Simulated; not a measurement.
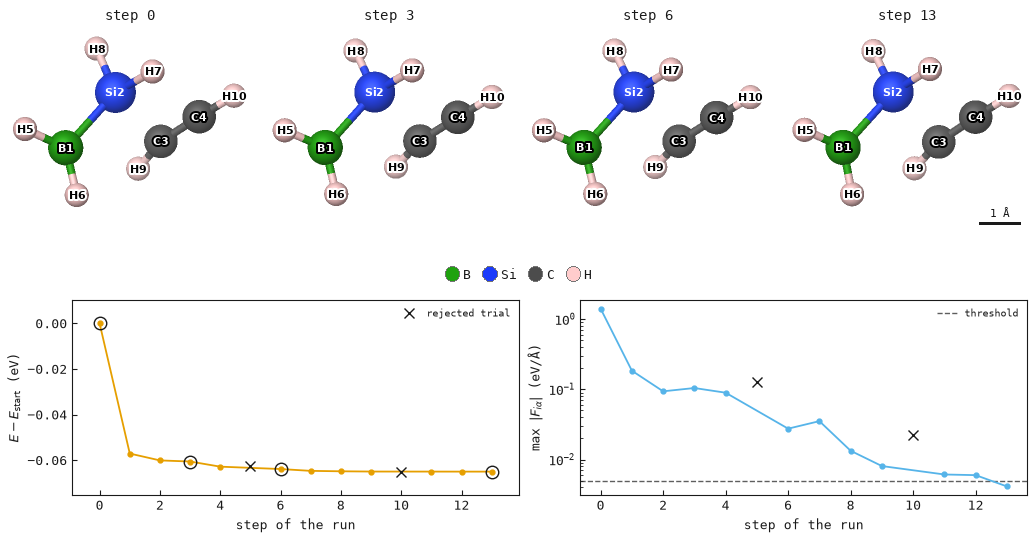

Frames of a relaxation of C$_{2}$H$_{6}$BSi (charge +1), marked on the history of the run. The picture is a ball-and-stick view, seen at a tilt.



The calculation used an electronic-structure code, RKS PBE0-D4/def2-TZVP.

Input file:
```yaml
crystal:
  periodic: [false, false, false]
  atoms:
    - {symbol: B, position_ang: [-0.640282, 1.505254, -0.989597]}
    - {symbol: Si, position_ang: [0.475777, -0.136539, -0.584604]}
    - {symbol: C, position_ang: [-0.636162, -0.990298, 1.006292]}
    - {symbol: C, position_ang: [0.485414, -1.080735, 1.532592]}
    - {symbol: H, position_ang: [-0.472792, 1.955067, -2.103075]}
    - {symbol: H, position_ang: [-1.374002, 2.007376, -0.172152]}
    - {symbol: H, position_ang: [1.809637, 0.302268, -0.042517]}
    - {symbol: H, position_ang: [0.614255, -1.289293, -1.525352]}
    - {symbol: H, position_ang: [-1.716001, -1.088786, 0.852304]}
    - {symbol: H, position_ang: [1.454157, -1.184313, 2.026110]}
basis:
  gaussian: {orbitals: def2-TZVP}
total_charge: 1
hamiltonian: {xc: pbe0, dispersion: d4}
relax: {f_tol: 0.005, max_steps: 200}
```

Run as
```bash
dft run in.yaml --threads 2 --pin off --events-out ev --progress --plain --max-ram 4352MiB
```

> What happens along the run?

H6 moves most after the best rigid fit: 0.13 Å. Largest moves by element: H 0.13 Å, Si 0.03 Å, C 0.03 Å, B 0.02 Å. Among the contacts that change: C3–C4 1.242 → 1.216 Å, B1–H5 1.213 → 1.190 Å, Si2–H7 1.505 → 1.483 Å, C3–H9 1.095 → 1.075 Å. Bond angles that change, for instance: C4–C3–H9 160.6° → 165.0°, B1–Si2–H7 108.9° → 112.2°, B1–Si2–H8 123.4° → 121.0°. The energy falls by 0.065 eV in 11 accepted moves (13 points after the start). The largest force component goes from 1.4 to 0.0041 eV/Å. The line search rejected the trial steps at points 5, 10 of the run, counted from 0. The run took 56 s on 2 threads of Arm Neoverse V1, on a shared host. From step 0 to 3: H9 moves most (0.07 Å), energy −0.061 eV. From step 3 to 6: H10 moves most (0.02 Å), energy −0.003 eV. From step 6 to 13: H6 moves most (0.10 Å), energy −0.001 eV.

```tsv
step	E − E(0), eV	largest force component, eV/Å	note
0	0.0000	1.4109	
1	-0.0570	0.1843	
2	-0.0600	0.0937	
3	-0.0605	0.1044	
4	-0.0628	0.0895	
5	-0.0625	0.1270	rejected
6	-0.0638	0.0275	
7	-0.0646	0.0352	
8	-0.0648	0.0133	
9	-0.0649	0.0081	
10	-0.0649	0.0227	rejected
11	-0.0649	0.0061	
12	-0.0650	0.0060	
13	-0.0650	0.0041
```
